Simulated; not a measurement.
**CHF2Ge (SMILES F/[CH]=[Ge-]\[F]) (charge −1): density, localisation and related maps**

The calculation's input:

```
crystal:
  periodic: [false, false, false]
  atoms:
    - {symbol: C, position_ang: [0.092620, -0.506722, 0.398120]}
    - {symbol: F, position_ang: [-0.918179, 0.455257, 0.326350]}
    - {symbol: F, position_ang: [0.911022, 0.107592, -2.275331]}
    - {symbol: Ge, position_ang: [1.350270, -1.018595, -0.859017]}
    - {symbol: H, position_ang: [0.059866, -0.984291, 1.394338]}
basis:
  gaussian: {orbitals: def2-TZVPD}
total_charge: -1
hamiltonian: {xc: {name: PBE0}}
output: {forces: true, orbitals: {seedname: orbitals}}
```

Command:

```sh
dft run input.yaml --threads 2 --pin off --max-ram 4350MiB --events-out events.jsonl --progress --plain --runs-dir runs
```

Geometry: r2SCAN-D4/def2-SVPD.

Computed with isolated molecule in a Gaussian basis; Kohn-Sham density functional theory, functional PBE0.

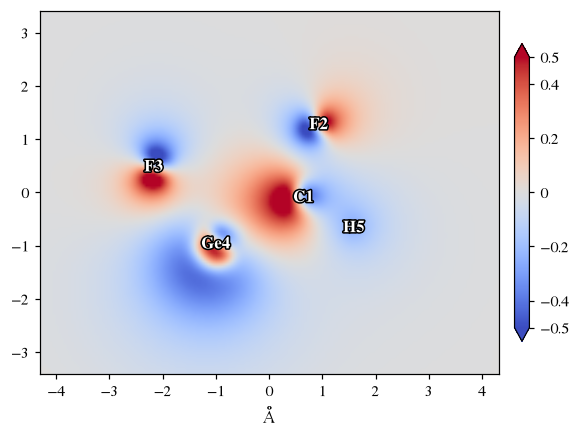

Figure 1. The HOMO−1 on the molecular plane (values in Å⁻³ᐟ²; the overall sign is arbitrary).

### Where does this orbital lie, and at what energy?

Its weight (Hirshfeld) is mainly on Ge4 (about 65 %), C1 (about 15 %) and F3 (about 10 %); it is symmetric in the molecular plane (an in-plane orbital: σ, lone-pair or in-plane π type). Its energy is −1.60 eV.

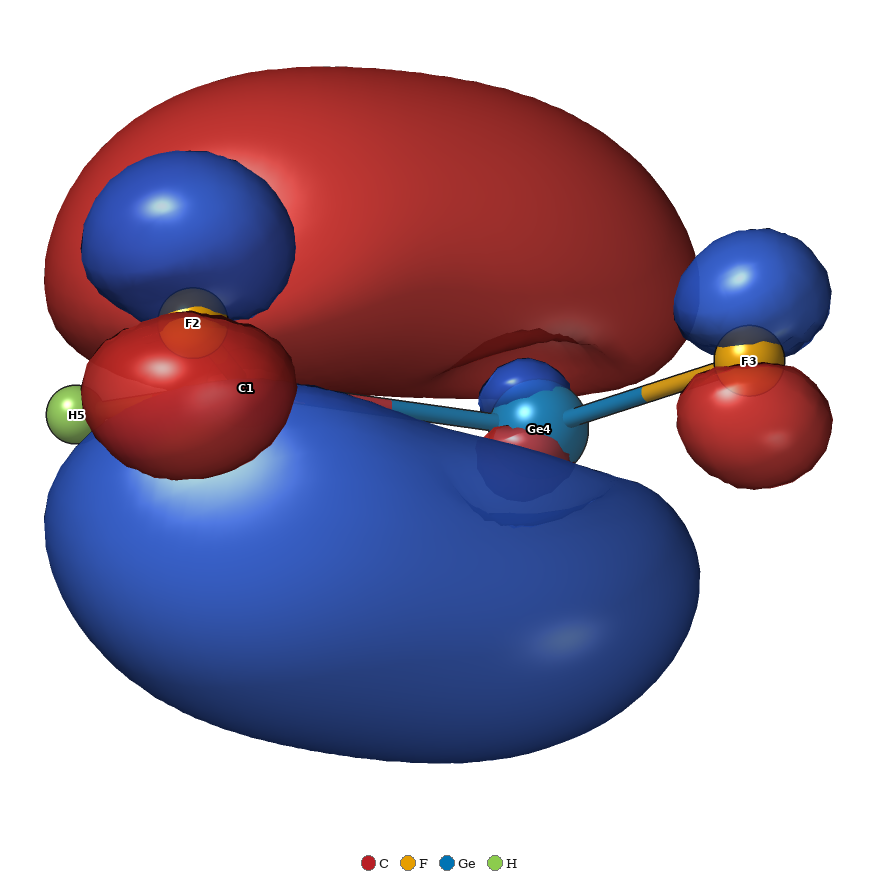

Figure 2. The HOMO at ±0.1 Å⁻³ᐟ² (blue and red are the two phases), seen from one side.

### Where does this orbital lie, and at what energy?

Its weight (Hirshfeld) is mainly on C1 (about 45 %), Ge4 (about 40 %) and F2 (about 10 %); it changes sign across the molecular plane (π type); π-bonding across C1–Ge4. Its energy is −0.40 eV.

Timing: the run behind this (5 atoms in its input) took 4.5 s of wall time on 2 threads of Intel Xeon Platinum 8259CL (Skylake/Cascade Lake). The host was shared, so the time is rough. The program was a development build.
